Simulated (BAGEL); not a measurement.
**BSiH4O2F (SMILES OB(F)O[SiH3]): HF/3-21G (density fitting with qzvpp-jkfit)**

What is the vertical ionisation energy of BSiH4O2F at HF/3-21G (density fitting with qzvpp-jkfit)? 

The calculation is run with BAGEL 1.2.2.

3 further runs of the same task are left out: 2 that didn't finish, 1 set aside as unsound or not needed.

## 1. The molecule

The species is BSiH4O2F (9 atoms), meant as a singlet with charge 0. As SMILES, `OB(F)O[SiH3]`. The coordinates come from a PBE0-D4/def2-TZVP relaxation. This is one conformer, not always the lowest.

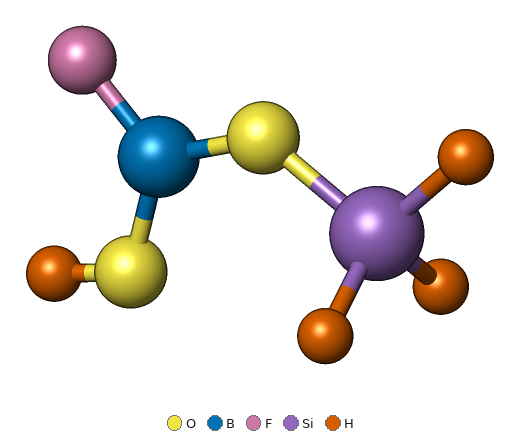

The structure, seen from a chosen angle (oxygen yellow, boron blue, fluorine pink, silicon purple, hydrogen orange).

## 2. The energy at HF/3-21G (density fitting with qzvpp-jkfit)

The input, hf.json:

```json
{ "bagel": [

{
  "title": "molecule",
  "basis": "3-21g",
  "df_basis": "qzvpp-jkfit",
  "angstrom": true,
  "geometry": [
    { "atom": "O", "xyz": [   -1.614100,    0.556700,    0.394000 ] },
    { "atom": "B", "xyz": [   -0.395400,    1.157100,    0.352700 ] },
    { "atom": "F", "xyz": [   -0.277300,    2.450800,    0.657900 ] },
    { "atom": "O", "xyz": [    0.708900,    0.466900,    0.006200 ] },
    { "atom": "Si", "xyz": [    0.934200,   -1.114900,   -0.425000 ] },
    { "atom": "H", "xyz": [   -2.322500,    1.149900,    0.654100 ] },
    { "atom": "H", "xyz": [    2.381900,   -1.273900,   -0.690900 ] },
    { "atom": "H", "xyz": [    0.154500,   -1.427600,   -1.647800 ] },
    { "atom": "H", "xyz": [    0.518200,   -2.011000,    0.681800 ] }
  ]
},
{
  "title": "hf"
},
{
  "title": "print",
  "file": "orbitals.molden",
  "orbitals": true
}

]}
```

Launch:

```bash
BAGEL_NUM_THREADS=1 BAGEL hf.json > hf.out
```

The program printed:

```text
* using 1 threads per process

  ===============================================================
  ===============================================================

  *** Geometry ***

  { "atom" : "O", "xyz" : [     -3.050207,      1.052011,      0.744552 ] },
  { "atom" : "B", "xyz" : [     -0.747198,      2.186602,      0.666506 ] },
  { "atom" : "F", "xyz" : [     -0.524021,      4.631341,      1.243251 ] },
  { "atom" : "O", "xyz" : [      1.339627,      0.882313,      0.011716 ] },
  { "atom" : "Si", "xyz" : [      1.765382,     -2.106856,     -0.803134 ] },
  { "atom" : "H", "xyz" : [     -4.388889,      2.172996,      1.236070 ] },
  { "atom" : "H", "xyz" : [      4.501139,     -2.407322,     -1.305612 ] },
  { "atom" : "H", "xyz" : [      0.291963,     -2.697773,     -3.113891 ] },
  { "atom" : "H", "xyz" : [      0.979256,     -3.800239,      1.288415 ] },

  Number of auxiliary basis functions:      506

  Since a DF basis is specified, we compute 2- and 3-index integrals:
    o Being stored without compression. Storage requirement is 0.013 GB

  Number of basis functions:       57
  Number of electrons      :       48

    * METHOD: MOLECULE                             0.19

  *** RHF ***

  === Nuclear Repulsion ===
   222.1062251015

      * DIIS with orbital gradients will be used.

  === RHF iteration (3-21g) ===
      0       -562.09681081          0.02882462           0.05
      1       -562.24487973          0.01581433           0.04
      2       -562.29176330          0.00116997           0.04
      3       -562.29232786          0.00045493           0.04
      4       -562.29237504          0.00007506           0.04
      5       -562.29237824          0.00001689           0.04
      6       -562.29237841          0.00000488           0.04
      7       -562.29237842          0.00000195           0.04
      8       -562.29237843          0.00000051           0.04
      9       -562.29237843          0.00000023           0.04
     10       -562.29237843          0.00000006           0.04
     11       -562.29237843          0.00000003           0.04
     12       -562.29237843          0.00000001           0.04
    * SCF iteration converged.

    * Permanent dipole moment:
           (    0.616729,     0.340340,    -0.012234) a.u.

    * METHOD: HF                                   0.67

    * METHOD: PRINT                                0.01

  ===============================================================
```

It took 1.1 s on 1 thread of AMD EPYC 7B13 (Zen 3), shared host; peak memory 0.092 GiB.

## 3. The doublet cation

The input, calc.json:

```json
{ "bagel": [

{
  "title": "molecule",
  "basis": "3-21g",
  "df_basis": "qzvpp-jkfit",
  "angstrom": true,
  "geometry": [
    { "atom": "O", "xyz": [      -1.614100,       0.556700,       0.394000 ] },
    { "atom": "B", "xyz": [      -0.395400,       1.157100,       0.352700 ] },
    { "atom": "F", "xyz": [      -0.277300,       2.450800,       0.657900 ] },
    { "atom": "O", "xyz": [       0.708900,       0.466900,       0.006200 ] },
    { "atom": "Si", "xyz": [       0.934200,      -1.114900,      -0.425000 ] },
    { "atom": "H", "xyz": [      -2.322500,       1.149900,       0.654100 ] },
    { "atom": "H", "xyz": [       2.381900,      -1.273900,      -0.690900 ] },
    { "atom": "H", "xyz": [       0.154500,      -1.427600,      -1.647800 ] },
    { "atom": "H", "xyz": [       0.518200,      -2.011000,       0.681800 ] }
  ]
},

{
  "title": "uhf",
  "charge": 1,
  "nopen": 1
},

{
  "title": "print",
  "file": "orbitals.molden",
  "orbitals": true
}

]}
```

Launch:

```bash
BAGEL_NUM_THREADS=1 BAGEL calc.json > calc.out
```

The program printed:

```text
* using 1 threads per process

  ===============================================================
  ===============================================================

  *** Geometry ***

  { "atom" : "O", "xyz" : [     -3.050207,      1.052011,      0.744552 ] },
  { "atom" : "B", "xyz" : [     -0.747198,      2.186602,      0.666506 ] },
  { "atom" : "F", "xyz" : [     -0.524021,      4.631341,      1.243251 ] },
  { "atom" : "O", "xyz" : [      1.339627,      0.882313,      0.011716 ] },
  { "atom" : "Si", "xyz" : [      1.765382,     -2.106856,     -0.803134 ] },
  { "atom" : "H", "xyz" : [     -4.388889,      2.172996,      1.236070 ] },
  { "atom" : "H", "xyz" : [      4.501139,     -2.407322,     -1.305612 ] },
  { "atom" : "H", "xyz" : [      0.291963,     -2.697773,     -3.113891 ] },
  { "atom" : "H", "xyz" : [      0.979256,     -3.800239,      1.288415 ] },

  Number of auxiliary basis functions:      506

  Since a DF basis is specified, we compute 2- and 3-index integrals:
    o Being stored without compression. Storage requirement is 0.013 GB

  Number of basis functions:       57
  Number of electrons      :       48

    * METHOD: MOLECULE                             0.19

  *** Open-shell HF ***

  === Nuclear Repulsion ===
   222.1062251015

      * DIIS with orbital gradients will be used.

  === UHF iteration (3-21g) ===
      0       -561.62249367          0.05744769           0.09
      1       -561.79724170          0.03545787           0.08
      2       -561.83806118          0.02157330           0.08
      3       -561.86230510          0.00243036           0.08
      4       -561.86369983          0.00155365           0.08
      5       -561.86543365          0.00161525           0.08
      6       -561.86607149          0.00163465           0.08
      7       -561.85680212          0.00323638           0.08
      8       -561.85995712          0.00247383           0.08
      9       -561.86486150          0.00257556           0.08
     10       -561.86626163          0.00265340           0.08
     11       -561.86747538          0.00242266           0.08
     12       -561.86440022          0.00185009           0.08
     13       -561.85926530          0.00169496           0.08
     14       -561.86402890          0.00172484           0.08
     15       -561.86561799          0.00174592           0.08
     16       -561.86395602          0.00195086           0.08
     17       -561.86009697          0.00226075           0.08
     18       -561.86080242          0.00198498           0.08
     19       -561.85602512          0.00325617           0.08
     20       -561.86935117          0.00230815           0.10
     21       -561.86468285          0.00221753           0.07
     22       -561.86605902          0.00242550           0.07
     23       -561.86675366          0.00239357           0.07
     24       -561.86850332          0.00246048           0.07
     25       -561.86439888          0.00138814           0.08
     26       -561.86163477          0.00142372           0.07
[... 52 lines of this table left out ...]
     79       -561.88415776          0.00000009           0.08
     80       -561.88415776          0.00000009           0.08
     81       -561.88415776          0.00000009           0.08
     82       -561.88415776          0.00000006           0.08
     83       -561.88415776          0.00000005           0.08
     84       -561.88415776          0.00000005           0.08
     85       -561.88415776          0.00000004           0.08
     86       -561.88415776          0.00000003           0.08
     87       -561.88415776          0.00000002           0.08
     88       -561.88415776          0.00000001           0.08
     89       -561.88415776          0.00000001           0.08
     90       -561.88415776          0.00000001           0.08
     91       -561.88415776          0.00000001           0.08
    * SCF iteration converged.

    * S^2 (UHF) is 0.7691

    * Permanent dipole moment:
           (    0.050871,     0.944025,     0.228845) a.u.

    * METHOD: UHF                                  7.26

    * METHOD: PRINT                                0.01

  ===============================================================
```

Wall time 7.8 s (1 thread of AMD EPYC 7B13 (Zen 3), shared host); peak memory 0.093 GiB.

## 4. Outcome

At HF/3-21G (density fitting with qzvpp-jkfit):

| quantity | value |
| --- | --- |
| singlet BSiH4O2F: total energy | -562.29238 Eh |
| singlet BSiH4O2F: dipole moment | 1.79 D |
| singlet BSiH4O2F: HOMO energy | -12.60 eV |
| singlet BSiH4O2F: LUMO energy | 4.21 eV |
| singlet BSiH4O2F: HOMO–LUMO gap | 16.81 eV |
| doublet cation: total energy | -561.88416 Eh |
| doublet cation: ⟨S²⟩ | 0.769 |
| vertical ionisation energy (to the doublet cation) | 11.108 eV |

**Reading.** The vertical ionisation energy comes to 11.11 eV (1072 kJ/mol). −ε(HOMO) before ionisation, 12.60 eV, is 1.49 eV above this ionisation energy.
